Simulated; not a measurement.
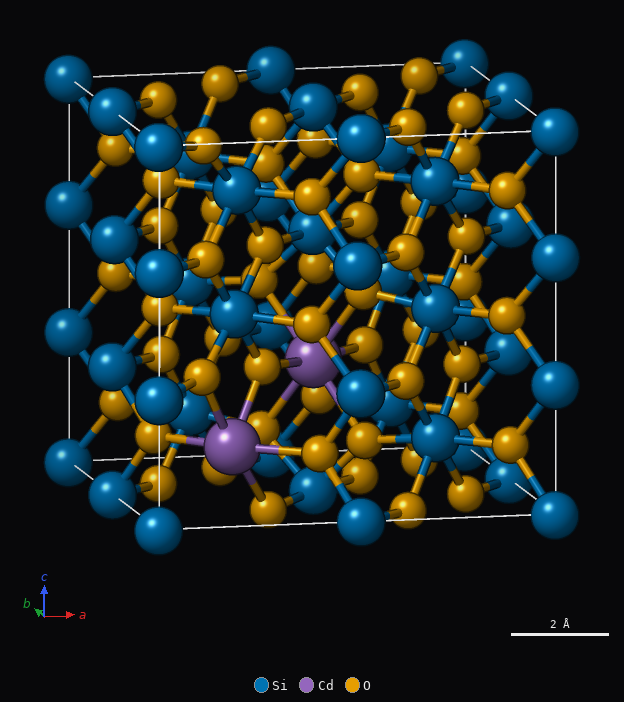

Figure 1. The structure as given in the input (ball-and-stick view of the cell of the calculation, seen slightly off an axis).

**Run report: Cd$_{2}$Si$_{22}$O$_{48}$, single-point calculation (part 1 of 2)**

System: Cd$_{2}$Si$_{22}$O$_{48}$ (defect cell, 72 atoms in the cell).
Method: DFT, r2SCAN, PAW, plane waves.

**The input**
```yaml
crystal:
  lattice:
    - [8.388693, 0.000000, 0.000000]
    - [0.000000, 8.388693, 0.000000]
    - [0.000000, 0.000000, 8.035643]
  atoms:
    - { symbol: Si, position: [0.997114, 0.996206, 0.996874] }
    - { symbol: Si, position: [0.998293, 0.997376, 0.336282] }
    - { symbol: Si, position: [0.999284, 0.998382, 0.667970] }
    - { symbol: Si, position: [0.997287, 0.507234, 0.999533] }
    - { symbol: Si, position: [0.996310, 0.506167, 0.334047] }
    - { symbol: Si, position: [0.000284, 0.499060, 0.666883] }
    - { symbol: Si, position: [0.508132, 0.996405, 0.999546] }
    - { symbol: Si, position: [0.507109, 0.995419, 0.334056] }
    - { symbol: Si, position: [0.499971, 0.999379, 0.666893] }
    - { symbol: Si, position: [0.502433, 0.501556, 0.991913] }
    - { symbol: Si, position: [0.500808, 0.499867, 0.670231] }
    - { symbol: Si, position: [0.244279, 0.243381, 0.508623] }
    - { symbol: Si, position: [0.252541, 0.251584, 0.829579] }
    - { symbol: Si, position: [0.249328, 0.752560, 0.164391] }
    - { symbol: Si, position: [0.248444, 0.752463, 0.501890] }
    - { symbol: Si, position: [0.250501, 0.751399, 0.832719] }
    - { symbol: Si, position: [0.753482, 0.248407, 0.164426] }
    - { symbol: Si, position: [0.753390, 0.247519, 0.501909] }
    - { symbol: Si, position: [0.752282, 0.249606, 0.832725] }
    - { symbol: Si, position: [0.754974, 0.754064, 0.165423] }
    - { symbol: Si, position: [0.755601, 0.754665, 0.500865] }
    - { symbol: Si, position: [0.749608, 0.748721, 0.831383] }
    - { symbol: Cd, position: [0.502631, 0.501725, 0.333631], spin: 0.154 }
    - { symbol: Cd, position: [0.237610, 0.236746, 0.164279], spin: 0.154 }
    - { symbol: O, position: [0.143236, 0.142249, 0.969482], spin: 0.154 }
    - { symbol: O, position: [0.139290, 0.138333, 0.367256], spin: 0.154 }
    - { symbol: O, position: [0.151560, 0.150669, 0.670616] }
    - { symbol: O, position: [0.147809, 0.659817, 0.996249] }
    - { symbol: O, position: [0.154139, 0.655756, 0.333398] }
    - { symbol: O, position: [0.150164, 0.654862, 0.669229] }
    - { symbol: O, position: [0.660724, 0.146886, 0.996285] }
    - { symbol: O, position: [0.656704, 0.153190, 0.333412] }
    - { symbol: O, position: [0.655810, 0.149222, 0.669249] }
    - { symbol: O, position: [0.655357, 0.654462, 0.996605] }
    - { symbol: O, position: [0.670644, 0.669774, 0.334742], spin: 0.154 }
    - { symbol: O, position: [0.654715, 0.653807, 0.664256] }
    - { symbol: O, position: [0.355323, 0.354415, 0.974116], spin: 0.154 }
    - { symbol: O, position: [0.335815, 0.334714, 0.351089], spin: 0.154 }
    - { symbol: O, position: [0.345514, 0.344638, 0.666117] }
    - { symbol: O, position: [0.346842, 0.850697, 0.996503] }
    - { symbol: O, position: [0.351563, 0.842261, 0.334695] }
    - { symbol: O, position: [0.344725, 0.851991, 0.668702] }
    - { symbol: O, position: [0.851541, 0.346004, 0.996528] }
    - { symbol: O, position: [0.843152, 0.350675, 0.334704] }
    - { symbol: O, position: [0.852879, 0.343841, 0.668722] }
    - { symbol: O, position: [0.849253, 0.848381, 0.996941] }
    - { symbol: O, position: [0.854972, 0.854085, 0.333774] }
    - { symbol: O, position: [0.848104, 0.847237, 0.668030] }
    - { symbol: O, position: [0.081446, 0.422520, 0.166608], spin: 0.154 }
    - { symbol: O, position: [0.093623, 0.404777, 0.501842] }
    - { symbol: O, position: [0.096988, 0.406562, 0.834008] }
    - { symbol: O, position: [0.101175, 0.907905, 0.165762] }
    - { symbol: O, position: [0.094482, 0.897404, 0.504529] }
    - { symbol: O, position: [0.094193, 0.898685, 0.830778] }
    - { symbol: O, position: [0.607905, 0.394971, 0.137598], spin: 0.154 }
    - { symbol: O, position: [0.602508, 0.388370, 0.527078], spin: 0.154 }
    - { symbol: O, position: [0.602851, 0.405014, 0.829821] }
    - { symbol: O, position: [0.607590, 0.897310, 0.164897] }
    - { symbol: O, position: [0.601535, 0.903775, 0.502452] }
    - { symbol: O, position: [0.598853, 0.900242, 0.831216] }
    - { symbol: O, position: [0.423386, 0.080532, 0.166642], spin: 0.154 }
    - { symbol: O, position: [0.405724, 0.092710, 0.501853] }
    - { symbol: O, position: [0.407483, 0.096097, 0.834000] }
    - { symbol: O, position: [0.395870, 0.607034, 0.137573], spin: 0.154 }
    - { symbol: O, position: [0.389430, 0.601691, 0.527039], spin: 0.154 }
    - { symbol: O, position: [0.405934, 0.601979, 0.829797] }
    - { symbol: O, position: [0.908844, 0.100284, 0.165759] }
    - { symbol: O, position: [0.898289, 0.093530, 0.504538] }
    - { symbol: O, position: [0.899589, 0.093304, 0.830801] }
    - { symbol: O, position: [0.898275, 0.606764, 0.164874] }
    - { symbol: O, position: [0.904719, 0.600652, 0.502450] }
    - { symbol: O, position: [0.901147, 0.597979, 0.831202] }
  symmetry: { detect: false }
kpoints:
  mp_grid: { grid: [1, 1, 1], shift: [0.25, 0.25, 0.25] }
hamiltonian:
  xc: r2scan
magnetization:
  spin_polarized: true
scf:
  occupations: { method: fermi_dirac, width: 0.01 }
output:
  forces: true
  eigenvalues: true
  populations: true
  eigenstates: { kpoints: [[0.25, 0.25, 0.25]], e_range: [-6.0, 6.0], localisation: true }
  write_density: true
  write_potential: true
  elf: true
  volumetric_format: npy
```

Command:
```bash
dft run in.yaml --threads 12 --pin off --max-ram 22800MiB --runs-dir r --events-out ev --progress --plain
```

**What the program printed**
```
Pseudopotentials: kind: paw
Functional definition: r2SCAN
  parameter k0 = 0.174
  parameter k1 = 0.065
  parameter a1 = 4.9479
  exchange = r2scan_x(k0 = k0, k1 = k1, a1 = a1)
  correlation = r2scan_c
Crystal: 72 atoms, lattice volume = 565.470 Å³
Basis set: ecut = 500 eV, 14353 PW (Γ), exchange–correlation on 256×256×240 points (64 copies of the dense FFT grid, shifted against one another)
Bands: 282, of which v1, the nominal top of the filled ones, is band 208 counted from 1 (207 counted from 0)
Symmetry: 1 space group operations
k-points: 1
Non-local potential: Si, projectors of the file, l = 0: 2, l = 1: 2, l = 2: 2
Non-local potential: Cd, projectors of the file, l = 0: 3, l = 1: 2, l = 2: 2, l = 3: 1
Non-local potential: O, projectors of the file, l = 0: 2, l = 1: 2, l = 2: 1
PAW form: soft (Blöchl's): semilocal exchange-correlation on the pseudo side does not see the compensation charge
PAW frozen core: Si, regenerated for the run's functional (the file was generated under x = pbe(κ = 0.804, μ = 0.2195149727645171), c = pbe(β = 0.06672455060314922))
PAW frozen core: Cd, regenerated for the run's functional (the file was generated under x = pbe(κ = 0.804, μ = 0.2195149727645171), c = pbe(β = 0.06672455060314922))
PAW frozen core: O, regenerated for the run's functional (the file was generated under x = pbe(κ = 0.804, μ = 0.2195149727645171), c = pbe(β = 0.06672455060314922))
PAW one-centre angular grid: Si, 302 points (default); XC on 160 Gauss nodes
PAW one-centre angular grid: Cd, 590 points (default); XC on 160 Gauss nodes
PAW one-centre angular grid: O, 302 points (default); XC on 160 Gauss nodes
Initial density: superposition of atomic densities (chi_scale 0.1, normalization cell, long waves 4 % of neutral atoms (reshape's long-wave potential 1.04 eV rms, cloud 2.10 Å wide))
Starting moments: Σ|m| = 2.002 μB on 13 of 72 sites
Initial wavefunctions: pseudopotential atomic-orbital guess
Functional: x = r2scan, c = r2scan; τ floored in thin density (d = 2e-4 eV/Å³)
SCF iter   1: F=—  HF=-57979.216829 eV  |F-HF|=—  |Δ(HF+E_count)|=         —  Δρ=7.93e-2 (↑7.11e-2 ↓7.93e-2)  dr2=1.60e2  dr2_τ=3.42e0  dr2_m=2.23e-1  M=0.001 μB ∫|m|=0.359 μB  β_m=0.30  ethr=3.10e-3  ⟨swp⟩=7.0  Hψ=2774  notcnv=0  defer=86
preconditioner: auto → Resta (q_TF=auto, 2.592 Å⁻¹)  ε∞=3.2  [insulator: Δε(μ)=0.153 eV  Ē_g=20.861 eV  σ=0.010 eV  W_gap=1.00  n_scr=170 (ndim 8)  ℏωp=31.2 eV  f_vac=0.000  D(μ)=0.13/eV (n_scr^D=0)  ε∞_Penn≈3.2]
spin=Collinear: Resta preconditioning applied to the charge; magnetization (m = ρ↑ − ρ↓) channel mixes plain (no charge-response kernel on spin).
SCF iter   2: F=—  HF=-57953.059366 eV  |F-HF|=—  |Δ(HF+E_count)|=    2.62e1  Δρ=4.38e-2 (↑4.20e-2 ↓4.38e-2)  dr2=5.34e1  dr2_τ=4.81e-1  dr2_m=1.25e-1  M=1.272 μB ∫|m|=1.383 μB  β_m=0.30  ethr=3.10e-3  ⟨swp⟩=3.0  Hψ=1102  notcnv=0  defer=128  κ⁻¹=1.0e0(r=1)
preconditioner: auto → Kerker (q_TF=auto, 2.592 Å⁻¹)  [metal: Δε(μ)=0.021 eV  Ē_g=20.496 eV  σ=0.010 eV  W_gap=0.47  n_scr=170 (ndim 8)  ℏωp=31.2 eV  f_vac=0.000  D(μ)=55.93/eV (n_scr^D=722)]
spin=Collinear: Kerker preconditioning applied to the charge; magnetization (m = ρ↑ − ρ↓) channel mixes plain (no charge-response kernel on spin).
SCF iter   3: F=—  HF=-57947.046626 eV  |F-HF|=—  |Δ(HF+E_count)|=    6.01e0  Δρ=2.85e-2 (↑2.85e-2 ↓2.67e-2)  dr2=1.04e1  dr2_τ=3.06e-1  dr2_m=7.68e-2  M=0.000 μB ∫|m|=0.293 μB  β_m=0.30  ethr=3.10e-3  ⟨swp⟩=4.0  Hψ=1538  notcnv=0  defer=132  κ⁻¹=1.3e-1(r=2)
SCF iter   4: F=—  HF=-57947.218953 eV  |F-HF|=—  |Δ(HF+E_count)|=   1.72e-1  Δρ=1.96e-2 (↑1.96e-2 ↓1.90e-2)  dr2=4.56e0  dr2_τ=7.96e-2  dr2_m=3.96e-2  M=0.000 μB ∫|m|=0.282 μB  β_m=0.30  ethr=2.50e-3  ⟨swp⟩=2.0  Hψ=666  notcnv=0  defer=132  κ⁻¹=1.6e-2(r=3)
SCF iter   5: F=—  HF=-57947.490256 eV  |F-HF|=—  |Δ(HF+E_count)|=   2.71e-1  Δρ=9.21e-3 (↑9.03e-3 ↓9.21e-3)  dr2=1.07e0  dr2_τ=3.37e-2  dr2_m=2.07e-2  M=0.000 μB ∫|m|=0.277 μB  β_m=0.30  ethr=1.10e-3  ⟨swp⟩=3.0  Hψ=630  notcnv=0  defer=132  κ⁻¹=3.1e-3(r=4)
SCF iter   6: F=—  HF=-57947.626848 eV  |F-HF|=—  |Δ(HF+E_count)|=   1.37e-1  Δρ=5.04e-3 (↑5.04e-3 ↓5.01e-3)  dr2=4.19e-1  dr2_τ=8.28e-3  dr2_m=1.16e-2  M=0.000 μB ∫|m|=0.244 μB  β_m=0.30  ethr=2.57e-4  ⟨swp⟩=2.0  Hψ=666  notcnv=0  defer=132
Mixer restart at iter 6: flushing history
spin-set hold released at iteration 6 (site moments contracting): the magnetisation degrees of freedom join the quasi-Newton model from the next iteration; the mixer history was flushed
SCF iter   7: F=—  HF=-57947.628560 eV  |F-HF|=—  |Δ(HF+E_count)|=   1.71e-3  Δρ=3.43e-3 (↑3.43e-3 ↓3.41e-3)  dr2=2.09e-1  dr2_τ=3.41e-3  dr2_m=6.56e-3  M=0.000 μB ∫|m|=0.242 μB  β_m=0.30  ethr=1.01e-4  ⟨swp⟩=2.0  Hψ=436  notcnv=0  defer=132  κ⁻¹=1.0e0(r=1)
preconditioner: auto → Resta (q_TF=auto, 2.592 Å⁻¹)  ε∞=3.4  [insulator: Δε(μ)=0.222 eV  Ē_g=20.036 eV  σ=0.010 eV  W_gap=1.00  n_scr=170 (ndim 8)  ℏωp=31.2 eV  f_vac=0.000  D(μ)=0.00/eV (n_scr^D=0)  ε∞_Penn≈3.4]
spin=Collinear: Resta preconditioning applied to the charge; magnetization (m = ρ↑ − ρ↓) channel mixes plain (no charge-response kernel on spin).
SCF iter   8: F=—  HF=-57947.620223 eV  |F-HF|=—  |Δ(HF+E_count)|=   8.34e-3  Δρ=2.23e-3 (↑2.23e-3 ↓2.23e-3)  dr2=1.11e-1  dr2_τ=1.55e-3  dr2_m=2.84e-3  M=0.000 μB ∫|m|=0.238 μB  β_m=0.30  ethr=5.03e-5  ⟨swp⟩=4.0  Hψ=460  notcnv=0  defer=132  κ⁻¹=3.3e-1(r=2)
SCF iter   9: F=—  HF=-57947.618076 eV  |F-HF|=—  |Δ(HF+E_count)|=   2.15e-3  Δρ=1.04e-3 (↑1.04e-3 ↓6.28e-4)  dr2=1.31e-2  dr2_τ=2.14e-4  dr2_m=6.17e-4  M=0.000 μB ∫|m|=0.280 μB  β_m=0.30  ethr=2.66e-5  ⟨swp⟩=5.0  Hψ=774  notcnv=0  defer=132  κ⁻¹=3.2e-2(r=3)
SCF iter  10: F=—  HF=-57947.616982 eV  |F-HF|=—  |Δ(HF+E_count)|=   1.09e-3  Δρ=5.42e-4 (↑5.42e-4 ↓4.56e-4)  dr2=2.24e-3  dr2_τ=5.06e-5  dr2_m=6.95e-4  M=0.000 μB ∫|m|=0.320 μB  β_m=0.30  ethr=3.15e-6  ⟨swp⟩=4.0  Hψ=712  notcnv=0  defer=132  κ⁻¹=7.0e-3(r=4)
SCF iter  11: F=—  HF=-57947.617458 eV  |F-HF|=—  |Δ(HF+E_count)|=   4.76e-4  Δρ=5.36e-4 (↑5.36e-4 ↓3.86e-4)  dr2=6.03e-4  dr2_τ=2.87e-5  dr2_m=9.17e-4  M=0.000 μB ∫|m|=0.380 μB  β_m=0.30  ethr=5.39e-7  ⟨swp⟩=2.5  Hψ=772  notcnv=0  defer=132  κ⁻¹=1.0e-3(r=5)
SCF iter  12: F=—  HF=-57947.618053 eV  |F-HF|=—  |Δ(HF+E_count)|=   5.95e-4  Δρ=5.04e-4 (↑5.04e-4 ↓4.51e-4)  dr2=1.63e-4  dr2_τ=2.63e-5  dr2_m=1.13e-3  M=0.000 μB ∫|m|=0.441 μB  β_m=0.30  ethr=1.45e-7  ⟨swp⟩=2.0  Hψ=771  notcnv=0  defer=132  κ⁻¹=2.1e-4(r=6)
SCF iter  13: F=—  HF=-57947.618375 eV  |F-HF|=—  |Δ(HF+E_count)|=   3.22e-4  Δρ=5.24e-4 (↑5.24e-4 ↓4.72e-4)  dr2=1.18e-4  dr2_τ=2.79e-5  dr2_m=1.25e-3  M=0.000 μB ∫|m|=0.471 μB  β_m=0.30  ethr=3.93e-8  ⟨swp⟩=2.0  Hψ=745  notcnv=0  defer=132  κ⁻¹=2.7e-2(r=6)
SCF iter  14: F=—  HF=-57947.621502 eV  |F-HF|=—  |Δ(HF+E_count)|=   3.13e-3  Δρ=7.25e-4 (↑7.25e-4 ↓6.18e-4)  dr2=4.60e-4  dr2_τ=2.29e-4  dr2_m=2.23e-3  M=0.000 μB ∫|m|=0.708 μB  β_m=0.33  ethr=2.84e-8  ⟨swp⟩=4.0  Hψ=1150  notcnv=0  defer=132  κ⁻¹=2.2e-2(r=7)
SCF iter  15: F=—  HF=-57947.628683 eV  |F-HF|=—  |Δ(HF+E_count)|=   7.18e-3  Δρ=8.61e-4 (↑8.61e-4 ↓6.16e-4)  dr2=1.08e-3  dr2_τ=1.05e-4  dr2_m=2.52e-3  M=0.000 μB ∫|m|=1.104 μB  β_m=0.54  ethr=2.84e-8  ⟨swp⟩=4.0  Hψ=1246  notcnv=0  defer=132  κ⁻¹=2.3e-3(r=7)
SCF iter  16: F=—  HF=-57947.633724 eV  |F-HF|=—  |Δ(HF+E_count)|=   5.04e-3  Δρ=1.08e-3 (↑1.08e-3 ↓5.12e-4)  dr2=8.69e-3  dr2_τ=4.93e-4  dr2_m=1.77e-3  M=0.000 μB ∫|m|=1.365 μB  β_m=0.30  ethr=2.84e-8  ⟨swp⟩=4.0  Hψ=1232  notcnv=0  defer=132
Mixer restart at iter 16: flushing history
SCF iter  17: F=—  HF=-57947.633423 eV  |F-HF|=—  |Δ(HF+E_count)|=   3.01e-4  Δρ=6.82e-4 (↑3.73e-4 ↓6.82e-4)  dr2=1.78e-3  dr2_τ=9.45e-5  dr2_m=1.10e-3  M=0.000 μB ∫|m|=1.375 μB  β_m=0.30  ethr=2.84e-8  ⟨swp⟩=3.0  Hψ=1115  notcnv=0  defer=133  κ⁻¹=1.0e0(r=1)
SCF iter  18: F=—  HF=-57947.633634 eV  |F-HF|=—  |Δ(HF+E_count)|=   2.11e-4  Δρ=5.37e-4 (↑5.37e-4 ↓4.22e-4)  dr2=5.00e-4  dr2_τ=2.96e-5  dr2_m=9.96e-4  M=0.000 μB ∫|m|=1.397 μB  β_m=0.30  ethr=2.84e-8  ⟨swp⟩=2.5  Hψ=849  notcnv=0  defer=133  κ⁻¹=6.3e-2(r=2)
SCF iter  19: F=—  HF=-57947.633992 eV  |F-HF|=—  |Δ(HF+E_count)|=   3.58e-4  Δρ=4.11e-4 (↑4.11e-4 ↓3.96e-4)  dr2=1.36e-4  dr2_τ=1.88e-5  dr2_m=7.67e-4  M=0.000 μB ∫|m|=1.429 μB  β_m=0.30  ethr=2.84e-8  ⟨swp⟩=2.5  Hψ=846  notcnv=0  defer=133  κ⁻¹=5.3e-3(r=3)
SCF iter  20: F=—  HF=-57947.634857 eV  |F-HF|=—  |Δ(HF+E_count)|=   8.65e-4  Δρ=2.81e-4 (↑2.81e-4 ↓2.80e-4)  dr2=1.19e-5  dr2_τ=9.35e-6  dr2_m=4.03e-4  M=0.000 μB ∫|m|=1.505 μB  β_m=0.30  ethr=2.84e-8  ⟨swp⟩=3.0  Hψ=1029  notcnv=0  defer=133  κ⁻¹=1.7e-3(r=4)
SCF iter  21: F=—  HF=-57947.636419 eV  |F-HF|=—  |Δ(HF+E_count)|=   1.56e-3  Δρ=1.78e-4 (↑1.71e-4 ↓1.78e-4)  dr2=3.13e-5  dr2_τ=3.51e-6  dr2_m=1.38e-4  M=0.000 μB ∫|m|=1.591 μB  β_m=0.31  ethr=2.87e-9  ⟨swp⟩=3.5  Hψ=1313  notcnv=0  defer=134  κ⁻¹=7.1e-4(r=5)
SCF iter  22: F=—  HF=-57947.636685 eV  |F-HF|=—  |Δ(HF+E_count)|=   2.66e-4  Δρ=8.62e-5 (↑8.62e-5 ↓8.36e-5)  dr2=1.08e-5  dr2_τ=9.06e-7  dr2_m=3.07e-5  M=0.000 μB ∫|m|=1.656 μB  β_m=0.30  ethr=2.87e-9  ⟨swp⟩=4.0  Hψ=1213  notcnv=0  defer=134  κ⁻¹=2.7e-4(r=6)
SCF iter  23: F=—  HF=-57947.636737 eV  |F-HF|=—  |Δ(HF+E_count)|=   5.15e-5  Δρ=4.85e-5 (↑4.85e-5 ↓4.64e-5)  dr2=2.92e-6  dr2_τ=2.88e-7  dr2_m=1.06e-5  M=0.000 μB ∫|m|=1.685 μB  β_m=0.30  ethr=2.59e-9  ⟨swp⟩=3.0  Hψ=1129  notcnv=0  defer=134  κ⁻¹=1.5e-4(r=7)
SCF iter  24: F=—  HF=-57947.636747 eV  |F-HF|=—  |Δ(HF+E_count)|=   1.07e-5  Δρ=3.50e-5 (↑3.50e-5 ↓3.45e-5)  dr2=8.65e-7  dr2_τ=1.46e-7  dr2_m=5.90e-6  M=0.000 μB ∫|m|=1.691 μB  β_m=0.30  ethr=7.02e-10  ⟨swp⟩=3.0  Hψ=849  notcnv=0  defer=134  κ⁻¹=3.6e-5(r=8)
SCF iter  25: F=—  HF=-57947.636756 eV  |F-HF|=—  |Δ(HF+E_count)|=   8.82e-6  Δρ=2.11e-5 (↑2.11e-5 ↓2.10e-5)  dr2=2.34e-7  dr2_τ=5.32e-8  dr2_m=2.18e-6  M=0.000 μB ∫|m|=1.697 μB  β_m=0.30  ethr=2.08e-10  ⟨swp⟩=4.0  Hψ=1171  notcnv=0  defer=134  κ⁻¹=3.9e-5(r=8)
SCF iter  26: F=—  HF=-57947.636759 eV  |F-HF|=—  |Δ(HF+E_count)|=   2.87e-6  Δρ=1.44e-5 (↑1.41e-5 ↓1.44e-5)  dr2=1.85e-7  dr2_τ=2.47e-8  dr2_m=9.88e-7  M=0.000 μB ∫|m|=1.698 μB  β_m=0.51  ethr=5.63e-11  ⟨swp⟩=4.0  Hψ=1130  notcnv=0  defer=134  κ⁻¹=1.4e-4(r=8)
SCF iter  27: F=—  HF=-57947.636761 eV  |F-HF|=—  |Δ(HF+E_count)|=   1.73e-6  Δρ=8.88e-6 (↑8.88e-6 ↓7.58e-6)  dr2=8.23e-8  dr2_τ=1.04e-8  dr2_m=3.22e-7  M=0.000 μB ∫|m|=1.699 μB  β_m=0.55  ethr=2.40e-11  ⟨swp⟩=22.5  Hψ=6019  notcnv=0  κ⁻¹=1.1e-4(r=8)
SCF iter  28: F=—  HF=-57947.636761 eV  |F-HF|=—  |Δ(HF+E_count)|=   5.73e-7  Δρ=4.85e-6 (↑4.85e-6 ↓4.41e-6)  dr2=2.47e-8  dr2_τ=3.64e-9  dr2_m=9.78e-8  M=0.000 μB ∫|m|=1.699 μB  β_m=1.20  ethr=1.98e-11  ⟨swp⟩=12.0  Hψ=3736  notcnv=0  κ⁻¹=2.2e-4(r=8)
SCF iter  29: F=—  HF=-57947.636762 eV  |F-HF|=—  |Δ(HF+E_count)|=   2.43e-7  Δρ=1.87e-6 (↑1.87e-6 ↓1.47e-6)  dr2=1.36e-8  dr2_τ=1.13e-9  dr2_m=1.01e-8  M=0.000 μB ∫|m|=1.700 μB  β_m=1.18  ethr=5.94e-12  ⟨swp⟩=9.0  Hψ=3305  notcnv=0  κ⁻¹=1.7e-4(r=8)
SCF iter  30: F=—  HF=-57947.636762 eV  |F-HF|=—  |Δ(HF+E_count)|=   1.10e-7  Δρ=8.71e-7 (↑8.71e-7 ↓7.16e-7)  dr2=4.07e-9  dr2_τ=1.88e-10  dr2_m=2.10e-9  M=0.000 μB ∫|m|=1.700 μB  β_m=1.20  ethr=3.27e-12  ⟨swp⟩=10.0  Hψ=3364  notcnv=0  κ⁻¹=1.7e-4(r=8)
SCF iter  31: F=-57947.636762 eV  HF=-57947.636762 eV  |F-HF|=3.32e-8  |Δ(HF+E_count)|=   7.75e-8  Δρ=5.33e-7 (↑5.33e-7 ↓4.48e-7)  dr2=1.91e-9  dr2_τ=5.69e-11  dr2_m=6.07e-10  M=0.000 μB ∫|m|=1.700 μB  ethr=1.00e-12  ⟨swp⟩=8.5  Hψ=2985  notcnv=0
SCF 1 converged in 31 iterations: F = -57947.636762 eV  dr2 = 1.91e-9
  greatest PAW one-centre occupation: 1.002 electrons in one spin orbital (limit 2), on the Cd atom at site 22 (counted from 0), in its partial waves of l = 1
```
